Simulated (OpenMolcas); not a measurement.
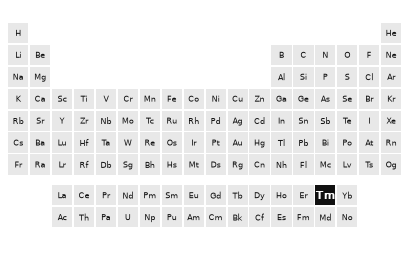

The place of thulium in the periodic table.

# Tm²⁺ complex: multiconfigurational calculation (part 1 of 2)

- system: Tm²⁺ with 6 ligands (F; octahedron, 2.283 Å), embedded in Cs2NaYF6 by model potentials and point charges, whose field is part of the energies.
- method: state-averaged RASSCF, active space 13 electrons in the shells 4f 5d; RAS3 5d with at most 1 electron, basis ANO-RCC-VDZP on the metal and ANO-RCC-VDZP on the ligands, DKH2 scalar Hamiltonian, spin-orbit coupling by RASSI with atomic mean-field integrals (OpenMolcas)

### The input
```
&GATEWAY
Basis set
Tm.ANO-RCC-VDZP.
Tm1 0.0 0.0 0.0 Angstrom
End of basis
Basis set
F.ANO-RCC-VDZP.
L1 2.283000 0.000000 0.000000 Angstrom
L2 0.000000 2.283000 0.000000 Angstrom
L3 0.000000 0.000000 2.283000 Angstrom
End of basis
Basis set
Na.EMB-AIMP.Ruiperez.7s4p.1s1p.ECP.Cs2NaYF6.
PseudoCharge
* 3 symmetry-unique lattice sites within 7.6 angstrom
End of basis
Basis set
Cs.EMB-AIMP.Ruiperez.0s.0s.ECP.Cs2NaYF6.
PseudoCharge
* 16 symmetry-unique lattice sites within 7.6 angstrom
End of basis
Basis set
F.EMB-AIMP.Ruiperez.0s.0s.ECP.Cs2NaYF6.
PseudoCharge
* 27 symmetry-unique lattice sites within 7.6 angstrom
End of basis
Basis set
Y.EMB-AIMP.Ruiperez.0s.0s.ECP.Cs2NaYF6.
PseudoCharge
* 6 symmetry-unique lattice sites within 7.6 angstrom
End of basis
Symmetry
XYZ
AngMom=0.0 0.0 0.0
AMFI
RICD
XField
1537 Angstrom 0
* Evjen-weighted lattice charges
&SEWARD
&RASSCF
FileOrb=start.orb
Symmetry=2
Spin=2
nActEl=13 0 1
Inactive=30 27
Ras2=0 7
Ras3=5 0
CIRoot=7 7 1
SDav=7
CIMx=300
Iter=150 100
PrWF=0.3
OrbListing=Nothing
MaxOrb=0
LevShft=1.0
>>> COPY $Project.JobIph JOB001
&RASSCF
FileOrb=start.orb
Symmetry=1
Spin=4
nActEl=13 0 1
Inactive=30 27
Ras2=0 7
Ras3=5 0
CIRoot=105 105 1
SDav=105
CIMx=300
Iter=150 100
PrWF=0.3
OrbListing=Nothing
MaxOrb=0
LevShft=1.0
>>> COPY $Project.JobIph JOB002
&RASSCF
FileOrb=start.orb
Symmetry=1
Spin=2
nActEl=13 0 1
Inactive=30 27
Ras2=0 7
Ras3=5 0
CIRoot=87 87 1
SDav=245
CIMx=300
Iter=150 100
PrWF=0.3
OrbListing=Nothing
MaxOrb=0
CIOnly
LevShft=1.0
>>> COPY $Project.JobIph JOB003
&RASSI
NrOfJobIphs=3 7 54 69
1 2 3 4 5 6 7
1 2 3 4 5 6 7 8 9 10 11 12 13 14 15 16 17 18 19 20 21 22 23 24 25 26 27
28 29 30 31 32 33 34 35 36 37 38 39 40 41 42 43 44 45 46 47 48 49 50 51
52 53 54
1 2 3 4 5 6 7 8 9 10 11 12 13 14 15 16 17 18 19 20 21 22 23 24 25 26 27
28 29 30 31 32 33 34 35 36 37 38 39 40 41 42 43 44 45 46 47 48 49 50 51
52 53 54 55 56 57 58 59 60 61 62 63 64 65 66 67 68 69
IphNames
JOB001
JOB002
JOB003
EJob
SpinOrbit
DIPRint=1.0
SOCoupling=1000.0
Subsets=2
Property=9
'ANGMOM' 1 'ANGMOM' 2 'ANGMOM' 3 'MLTPL  1' 1 'MLTPL  1' 2 'MLTPL  1' 3
'AMFI' 1 'AMFI' 2 'AMFI' 3
SOProperty=3
'ANGMOM' 1 'ANGMOM' 2 'ANGMOM' 3
```

The file start.orb holds starting orbitals from an earlier step. A driver script formed the levels outside the program, from RASSI's spin-orbit matrix and the active-space energies, averaged over the components of each term or state.

Hardware: 1 thread of Intel Xeon (Granite Rapids), 64 GiB of memory available, shared host.

Launched with:
```bash
OMP_NUM_THREADS=1 MOLCAS_MEM=3686 MOLCAS_PROJECT=a pymolcas a.inp > a.log  # once for each step of the input, in one work folder
```

### Log (extracts)
```
--- SEWARD ---
Basis set label: TM.ANO-RCC...7S6P4D2F1G.

      Electronic valence basis set:
      ------------------
      Associated Effective Charge  69.000000 au
      Associated Actual Charge     69.000000 au
      Nuclear Model: Point charge

      Shell  nPrim  nBasis  Cartesian Spherical Contaminant
         s      25       7        X
         p      22       6        X
         d      15       4                 X
         f      11       2                 X
         g       4       1                 X
                  Relativistic Douglas-Kroll-Hess integrals:
                    - DKH order of Hamiltonian: 2
                    - DKH order of Properties : 0
                  Atomic mean-field integrals
--- RASSCF ---
Wave function specifications:
      -----------------------------

      Number of closed shell electrons         114
      Number of electrons in active shells      13
      Max number of holes in RAS1 space          0
      Max nr of electrons in RAS3 space          1
      Number of inactive orbitals               57
      Number of active orbitals                 12
      Number of secondary orbitals             107
      Spin quantum number                      0.5
      State symmetry                             2
Orbital specifications:
      -----------------------

      Symmetry species                           1   2
                                                ag  au
      Frozen orbitals                            0   0
      Inactive orbitals                         30  27
      Active orbitals                            5   7
      RAS1 orbitals                              0   0
      RAS2 orbitals                              0   7
      RAS3 orbitals                              5   0
      Secondary orbitals                        55  52
      Deleted orbitals                           0   0
      Number of basis functions                 90  86
      Number of CSFs                             7
      Number of root(s) required                 7
      Iter CI   SX   CI       RASSCF       Energy    max ROT     max BLB   max BLB  Level Ln srch  Step   QN
          iter iter root      energy       change     param      element    value   shift minimum  type update
 Nr of preliminary CI iterations:   1
 ###############################################################################
 ###############################################################################
 ###                                                                         ###
 ###                                                                         ###
 ###    WARNING: Problems in orbital optimization.                           ###
 ###                                                                         ###
 ###                                                                         ###
 ###############################################################################
 ###############################################################################
  Warning: In symmetry  1, orbital p=  31 has diagonal density matrix element D(p,p) close to zero. D(p,p)=  0.000000E+00
  Warning: In symmetry  1, orbital p=  32 has diagonal density matrix element D(p,p) close to zero. D(p,p)=  0.000000E+00
        ...
  Warning: In symmetry  1, orbital p=  33 has diagonal density matrix element D(p,p) close to zero. D(p,p)=  0.000000E+00
  Warning: In symmetry  1, orbital p=  34 has diagonal density matrix element D(p,p) close to zero. D(p,p)=  0.000000E+00
  Warning: In symmetry  1, orbital p=  35 has diagonal density matrix element D(p,p) close to zero. D(p,p)=  0.000000E+00
       18   1    4    0  -153.19417293   -4.44E-09   8.17E-07   27  83 2 -3.70E-06   1.00   1.02    QN   YES
      Convergence after 18 iterations
       19   1    4    0  -153.19417293    2.26E-10   8.17E-07   27  83 2 -1.61E-06   1.00   1.02    QN   YES
      Natural orbitals and occupation numbers for root  1
      sym 1:   0.000000   0.000000   0.000000   0.000000   0.000000
      sym 2:   2.000000   2.000000   2.000000   1.000000   2.000000   2.000000   2.000000
      Natural orbitals and occupation numbers for root  2
      sym 1:   0.000000   0.000000   0.000000   0.000000   0.000000
      sym 2:   1.000000   2.000000   2.000000   2.000000   2.000000   2.000000   2.000000
      Natural orbitals and occupation numbers for root  3
      sym 1:   0.000000   0.000000   0.000000   0.000000   0.000000
      sym 2:   2.000000   2.000000   2.000000   2.000000   2.000000   2.000000   1.000000
::    RASSCF root number  1 Total energy: -14153.19533998
::    RASSCF root number  2 Total energy: -14153.19533998
::    RASSCF root number  3 Total energy: -14153.19533998
::    RASSCF root number  4 Total energy: -14153.19356270
::    RASSCF root number  5 Total energy: -14153.19356270
::    RASSCF root number  6 Total energy: -14153.19356270
::    RASSCF root number  7 Total energy: -14153.19250249
--- RASSCF ---
Wave function specifications:
      -----------------------------

      Number of closed shell electrons         114
      Number of electrons in active shells      13
      Max number of holes in RAS1 space          0
      Max nr of electrons in RAS3 space          1
      Number of inactive orbitals               57
      Number of active orbitals                 12
      Number of secondary orbitals             107
      Spin quantum number                      1.5
      State symmetry                             1
Orbital specifications:
      -----------------------

      Symmetry species                           1   2
                                                ag  au
      Frozen orbitals                            0   0
      Inactive orbitals                         30  27
      Active orbitals                            5   7
      RAS1 orbitals                              0   0
      RAS2 orbitals                              0   7
      RAS3 orbitals                              5   0
      Secondary orbitals                        55  52
      Deleted orbitals                           0   0
      Number of basis functions                 90  86
      Number of CSFs                           105
      Number of root(s) required               105
      Iter CI   SX   CI       RASSCF       Energy    max ROT     max BLB   max BLB  Level Ln srch  Step   QN
          iter iter root      energy       change     param      element    value   shift minimum  type update
 Nr of preliminary CI iterations:   1
      Total energies have been shifted. Add               -14000.00 au
        1   1   10    0  -152.95349477    0.00E+00   5.31E-02   29  36 2  4.52E-01*  1.27   0.00    SX    NO
        2   1   11    0  -153.06854098   -1.15E-01*  5.44E-02   28  35 2 -2.54E-01*  0.98   0.00    SX    NO
        3   1   10    0  -153.09705267   -2.85E-02*  2.73E-02   29  36 2  2.13E-01*  1.10   0.00    SX    NO
        4   1   10    0  -153.11373402   -1.67E-02*  2.31E-02   28  35 2 -1.52E-01*  0.95   0.00    SX    NO
        5   1   10    0  -153.12006016   -6.33E-03*  9.58E-03   28  35 2  1.28E-01*  1.04   0.55    LS   YES
        6   1    9    0  -153.13178643   -1.17E-02*  7.71E-03   29  36 2  1.05E-02*  0.95   1.07    QN   YES
        7   1    9    0  -153.13214990   -3.63E-04*  5.35E-03   22  45 1  2.91E-03*  0.95   1.71    LS   YES
        8   1    9    0  -153.13222538   -7.55E-05* -4.25E-03   29  36 2 -6.25E-03*  0.94   1.02    QN   YES
        9   1    8    0  -153.13228378   -5.84E-05* -1.77E-03   29  36 2 -1.45E-03*  0.95   1.38    QN   YES
       10   1    8    0  -153.13229245   -8.67E-06* -4.40E-04   22  45 1  4.93E-04*  0.95   1.22    QN   YES
       11   1    7    0  -153.13229360   -1.15E-06* -1.35E-04   29  36 2  2.28E-04*  0.95   1.39    QN   YES
       12   1    6    0  -153.13229381   -2.05E-07* -7.64E-05   22  45 1  5.80E-05   0.95   1.17    QN   YES
       13   1    6    0  -153.13229383   -2.00E-08*  3.92E-05   26  31 1  2.38E-05   0.95   1.41    QN   YES
       14   1    5    0  -153.13229383   -6.25E-09  -8.65E-06   29  36 2 -1.35E-05   0.95   1.16    QN   YES
      Convergence after 14 iterations
       15   1    5    0  -153.13229383   -6.18E-10  -8.65E-06   29  36 2 -4.58E-06   0.95   1.16    QN   YES
      Natural orbitals and occupation numbers for root  1
      sym 1:   0.332085   0.332085   0.001872   0.332085   0.001872
      sym 2:   1.543944   1.793744   1.986936   1.793744   1.543944   1.543944   1.793744
      Natural orbitals and occupation numbers for root  2
      sym 1:   0.239024   0.445809   0.001834   0.309460   0.003873
      sym 2:   1.799088   1.508961   1.660703   1.688206   1.900233   1.835309   1.607501
      Natural orbitals and occupation numbers for root  3
      sym 1:   0.209005   0.323652   0.003725   0.461714   0.001904
      sym 2:   1.896277   1.815472   1.463806   1.854692   1.660821   1.691348   1.617584
::    RASSCF root number  1 Total energy: -14153.22888280
::    RASSCF root number  2 Total energy: -14153.22817558
::    RASSCF root number  3 Total energy: -14153.22817558
::    RASSCF root number  4 Total energy: -14153.22817558
::    RASSCF root number  5 Total energy: -14153.22729919
::    RASSCF root number  6 Total energy: -14153.22729919
::    RASSCF root number  7 Total energy: -14153.22729919
::    RASSCF root number  8 Total energy: -14153.22075485
::    RASSCF root number  9 Total energy: -14153.22075485
::    RASSCF root number 10 Total energy: -14153.22012978
::    RASSCF root number 11 Total energy: -14153.22012978
::    RASSCF root number 12 Total energy: -14153.22012978
::    RASSCF root number 13 Total energy: -14153.21997732
::    RASSCF root number 14 Total energy: -14153.21997732
::    RASSCF root number 15 Total energy: -14153.21997732
::    RASSCF root number 16 Total energy: -14153.21481100
::    RASSCF root number 17 Total energy: -14153.21074718
::    RASSCF root number 18 Total energy: -14153.21074718
::    RASSCF root number 19 Total energy: -14153.21074718
::    RASSCF root number 20 Total energy: -14153.20825864
::    RASSCF root number 21 Total energy: -14153.20825864
::    RASSCF root number 22 Total energy: -14153.20825864
::    RASSCF root number 23 Total energy: -14153.20814093
::    RASSCF root number 24 Total energy: -14153.20748916
::    RASSCF root number 25 Total energy: -14153.20748916
::    RASSCF root number 26 Total energy: -14153.20494765
::    RASSCF root number 27 Total energy: -14153.20494765
::    RASSCF root number 28 Total energy: -14153.20494765
::    RASSCF root number 29 Total energy: -14153.20233465
::    RASSCF root number 30 Total energy: -14153.20233465
--- RASSCF ---
Wave function specifications:
      -----------------------------

      Number of closed shell electrons         114
      Number of electrons in active shells      13
      Max number of holes in RAS1 space          0
      Max nr of electrons in RAS3 space          1
      Number of inactive orbitals               57
      Number of active orbitals                 12
      Number of secondary orbitals             107
      Spin quantum number                      0.5
      State symmetry                             1
Orbital specifications:
      -----------------------

      Symmetry species                           1   2
                                                ag  au
      Frozen orbitals                            0   0
      Inactive orbitals                         30  27
      Active orbitals                            5   7
      RAS1 orbitals                              0   0
      RAS2 orbitals                              0   7
      RAS3 orbitals                              5   0
      Secondary orbitals                        55  52
      Deleted orbitals                           0   0
      Number of basis functions                 90  86
      Number of CSFs                           245
      Number of root(s) required                87
      Iter CI   SX   CI       RASSCF       Energy    max ROT     max BLB   max BLB  Level Ln srch  Step   QN
          iter iter root      energy       change     param      element    value   shift minimum  type update
 Nr of preliminary CI iterations:   1
        1   1    0    0-14153.17008948    0.00E+00   0.00E+00   18  38 2  1.15E-02*  0.00   0.00    SX    NO
      Natural orbitals and occupation numbers for root  1
      sym 1:   0.316683   0.335908   0.006795   0.337880   0.002734
      sym 2:   1.748841   1.971254   1.815854   1.748710   1.815902   1.520201   1.379239
      Natural orbitals and occupation numbers for root  2
      sym 1:   0.335918   0.338926   0.002733   0.315631   0.006792
      sym 2:   1.379267   1.971272   1.520040   1.815815   1.815910   1.748726   1.748970
      Natural orbitals and occupation numbers for root  3
      sym 1:   0.340111   0.314639   0.006788   0.335729   0.002732
      sym 2:   1.815812   1.971291   1.815879   1.379296   1.519869   1.749047   1.748805
::    RASSCF root number  1 Total energy: -14153.20704254
::    RASSCF root number  2 Total energy: -14153.20704254
::    RASSCF root number  3 Total energy: -14153.20704254
::    RASSCF root number  4 Total energy: -14153.20542532
::    RASSCF root number  5 Total energy: -14153.20542532
::    RASSCF root number  6 Total energy: -14153.20476868
::    RASSCF root number  7 Total energy: -14153.20476868
::    RASSCF root number  8 Total energy: -14153.20476868
::    RASSCF root number  9 Total energy: -14153.20461283
::    RASSCF root number 10 Total energy: -14153.20246404
::    RASSCF root number 11 Total energy: -14153.20246404
::    RASSCF root number 12 Total energy: -14153.20246404
::    RASSCF root number 13 Total energy: -14153.20107335
::    RASSCF root number 14 Total energy: -14153.20107335
::    RASSCF root number 15 Total energy: -14153.20107335
::    RASSCF root number 16 Total energy: -14153.19294919
::    RASSCF root number 17 Total energy: -14153.19278606
::    RASSCF root number 18 Total energy: -14153.19278606
::    RASSCF root number 19 Total energy: -14153.19278606
::    RASSCF root number 20 Total energy: -14153.19244363
::    RASSCF root number 21 Total energy: -14153.19244363
::    RASSCF root number 22 Total energy: -14153.19244363
::    RASSCF root number 23 Total energy: -14153.19203704
::    RASSCF root number 24 Total energy: -14153.19203704
::    RASSCF root number 25 Total energy: -14153.18988515
::    RASSCF root number 26 Total energy: -14153.18988515
::    RASSCF root number 27 Total energy: -14153.18988515
::    RASSCF root number 28 Total energy: -14153.18684654
::    RASSCF root number 29 Total energy: -14153.18684654
::    RASSCF root number 30 Total energy: -14153.18607599
```

(Continued in part 2.) Outcome of the run: converged.

The OpenMolcas run behind this (15 atoms in its input) took 74 s of wall time on one thread of Intel Xeon 6975P-C (Granite Rapids). The machine was shared with other jobs, which can slow a run.
